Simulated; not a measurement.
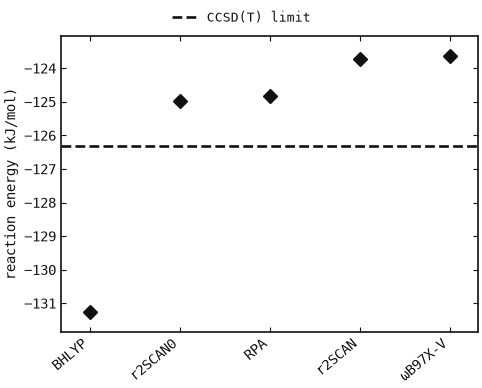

Electronic reaction energy of CH₅FSeSi (C[SiH](F)[SeH]) + SiH₄O (O[SiH3]) → Si₂H₅SeOF (F[SiH]([SeH])O[SiH3]) + CH₄ (C) (SMILES in brackets) at several levels (functionals in def2-TZVPP unless a basis is named), isolated molecules at PBE0-D4 triple-zeta geometries, minima by their frequencies, no zero-point or thermal terms. The line is frozen-core CCSD(T) at the basis limit (MP2 extrapolated from triple and quadruple zeta, plus CCSD(T) less MP2 in a smaller set). RPA holds a correlation term that converges slowly with the basis, so part of the distance to the limit is basis error. No dispersion term is added to BHLYP, r2SCAN0 and r2SCAN.

**What range do the values span, the line included?**

From −131.3 kJ/mol (BHLYP) to −123.6 kJ/mol (ωB97X-V).

**Give the values.**

```csv
level,kJ/mol,less CCSD(T) limit
BHLYP,−131.3,−4.9
r2SCAN0,−125.0,1.4
RPA,−124.8,1.5
r2SCAN,−123.7,2.6
ωB97X-V,−123.6,2.7
CCSD(T) limit,−126.3,0.0
```

Known limits of this run: no scalar relativity up to krypton; outer-core shells are correlated without core-valence functions, which makes the correlated values less sure; one conformer of each flexible molecule.
